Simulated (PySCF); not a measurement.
## Run report: C$_{5}$H$_{13}$AlS, NMR shielding calculation

System: C$_{5}$H$_{13}$AlS, SMILES C=C[CH2][AlH2-][S+](C)C.
Method: GIAO PBE0/pcSseg-1 NMR shielding, non-relativistic, gas phase (PySCF 2.14.0).

The geometry comes from this level: GFN2-xTB. Figures and captions count atoms from 1; the log counts them from 0 in places.

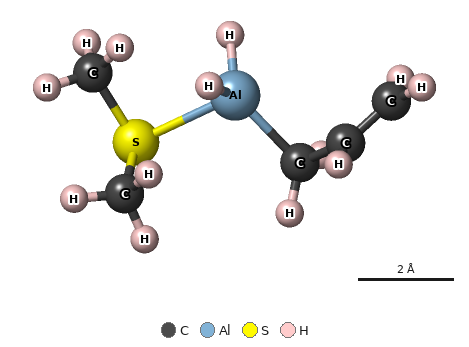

*The structure (ball-and-stick view, seen at a tilt). Sticks mark near contacts.*

Bond lengths as drawn: Al–C 2.01 Å, Al–H 1.56 to 1.57 Å, Al–S 2.48 Å, C–C 1.33 to 1.49 Å, C–H 1.08 to 1.10 Å and C–S 1.81 Å.

Input:
```
{"job": {"kind": "nmr", "xc": "PBE0", "basis": "pcSseg-1"}, "charge": 0, "multiplicity": 1}
C      3.614600    -0.027743     0.152686
C      2.586771    -0.555997    -0.499192
C      1.523538     0.215518    -1.202954
Al     0.297077     0.429188     0.374175
S     -1.926980     0.779292    -0.671889
C     -2.161726    -0.975501    -1.062734
C     -2.680310     0.852369     0.971125
H      3.779799     1.037553     0.175439
H      4.333677    -0.634103     0.677261
H      2.468340    -1.634732    -0.501004
H      1.226946    -0.307805    -2.120046
H      1.918974     1.197941    -1.497343
H      0.237927     1.757398     1.189289
H     -0.132742    -0.838817     1.201003
H     -3.216013    -1.219013    -0.976535
H     -1.834566    -1.117602    -2.087732
H     -1.563697    -1.589579    -0.390436
H     -2.018402     0.388190     1.704349
H     -2.815364     1.902723     1.208736
H     -3.642998     0.351399     0.943070
```

The first line tells a small driver script what to run in PySCF; the rest is the geometry in Å.

Command:
```bash
OMP_NUM_THREADS=1 python <driver script> task.json out
```

Output:
```
coarse grid: 16744 points
cycle   1  E = -838.2889257912  dE =  3.877e-01  |g| = 4.422e-01  |ddm| = 3.826e+00
cycle   2  E = -838.2844662447  dE =  4.460e-03  |g| = 4.713e-01  |ddm| = 8.770e-01
cycle   3  E = -838.3442288401  dE = -5.976e-02  |g| = 4.365e-02  |ddm| = 4.799e-01
cycle   4  E = -838.3446597133  dE = -4.309e-04  |g| = 2.241e-02  |ddm| = 6.749e-02
cycle   5  E = -838.3447699906  dE = -1.103e-04  |g| = 9.037e-03  |ddm| = 2.584e-02
cycle   6  E = -838.3447910881  dE = -2.110e-05  |g| = 1.705e-03  |ddm| = 9.282e-03
cycle   7  E = -838.3447918513  dE = -7.631e-07  |g| = 3.488e-04  |ddm| = 2.338e-03
final grid: 149512 points
cycle   8  E = -838.3890987408  dE = -3.177e-05  |g| = 9.282e-03  |ddm| = 2.915e-02
cycle   9  E = -838.3890890581  dE =  9.683e-06  |g| = 1.113e-02  |ddm| = 1.645e-02
cycle  10  E = -838.3891204649  dE = -3.141e-05  |g| = 7.521e-04  |ddm| = 9.392e-03
cycle  11  E = -838.3891205995  dE = -1.346e-07  |g| = 2.685e-04  |ddm| = 9.100e-04
cycle  12  E = -838.3891206166  dE = -1.713e-08  |g| = 8.326e-05  |ddm| = 2.851e-04
cycle  13  E = -838.3891206185  dE = -1.840e-09  |g| = 2.154e-05  |ddm| = 1.100e-04
cycle  14  E = -838.3891206186  dE = -1.119e-10  |g| = 4.007e-06  |ddm| = 2.272e-05
```

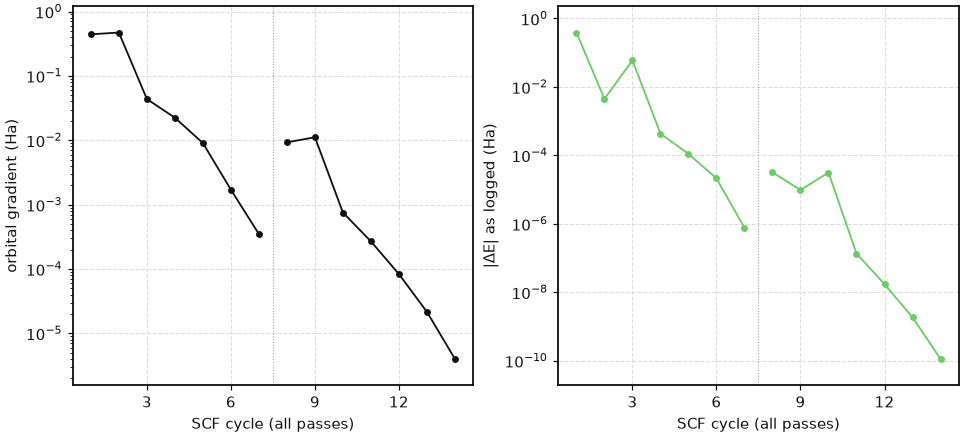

*Convergence of the self-consistent field: orbital gradient and size of the energy change against the SCF cycle. The dotted line marks the change from a coarse to the final integration grid.*

The first 7 cycles use a coarse grid, the final grid takes over at cycle 8, and the field converges after 14 cycles in all.

```
converged SCF energy = -838.3891206186

GIAO shielding tensors (ppm)
atom      isotropic    diamagn.    paramagn.     s11        s22        s33       span
  0 C       74.432     251.800    -177.369    -33.501     99.794    157.002    190.503
  1 C       39.370     258.968    -219.598    -82.779     40.575    160.313    243.093
  2 C      163.970     251.426     -87.455    140.351    158.212    193.348     52.997
  3 Al     421.963     797.597    -375.634    386.744    404.044    475.102     88.358
  4 S      622.430    1060.570    -438.139    462.598    631.720    772.973    310.375
  5 C      158.623     254.066     -95.443    142.732    145.308    187.830     45.098
  6 C      161.117     253.236     -92.119    142.429    153.582    187.340     44.911
  7 H       26.610      30.524      -3.914     23.340     25.628     30.862      7.521
  8 H       26.826      28.173      -1.347     23.645     25.654     31.179      7.534
  9 H       25.384      32.318      -6.934     22.831     24.793     28.529      5.697
 10 H       30.193      32.660      -2.467     26.619     29.192     34.767      8.148
 11 H       29.684      32.523      -2.838     26.119     28.877     34.057      7.938
 12 H       27.771      32.116      -4.346     23.712     27.133     32.467      8.755
 13 H       28.025      32.576      -4.550     24.714     28.549     30.813      6.098
 14 H       29.719      29.986      -0.267     24.389     27.149     37.619     13.230
 15 H       29.458      31.561      -2.103     24.980     26.267     37.126     12.145
 16 H       28.744      32.619      -3.875     23.625     28.768     33.839     10.214
 17 H       28.686      31.385      -2.699     23.034     28.964     34.060     11.026
 18 H       29.478      30.031      -0.552     24.734     25.794     37.907     13.173
 19 H       29.980      29.492       0.488     24.668     27.442     37.830     13.162
```

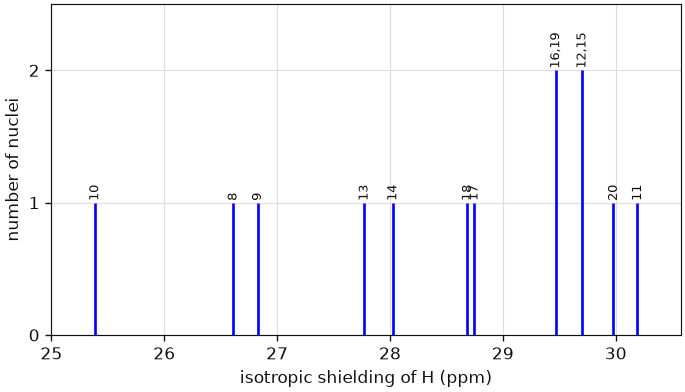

*Isotropic shieldings of the hydrogen nuclei in this fixed geometry, labelled by atom number; shielding grows to the right, so chemical shift grows to the left.*

The least shielded is H10 (25.4 ppm), the most shielded H11 (30.2 ppm).

Key numbers:

- outcome: converged
- total energy: −838.389121 hartree
- HOMO: −6.18 eV
- LUMO: 0.21 eV
- dipole moment: 4.39 D
- isotropic shielding, C: 39.4 to 164.0 ppm
- isotropic shielding, Al: 422.0 ppm
- isotropic shielding, S: 622.4 ppm
- isotropic shielding, H: 25.4 to 30.2 ppm
- hardware: 1 CPU thread, shared host
- wall time: 43 s
- peak memory: 0.9 GiB

Hardware used: one thread of Arm Neoverse V1. The machine was shared with other jobs.
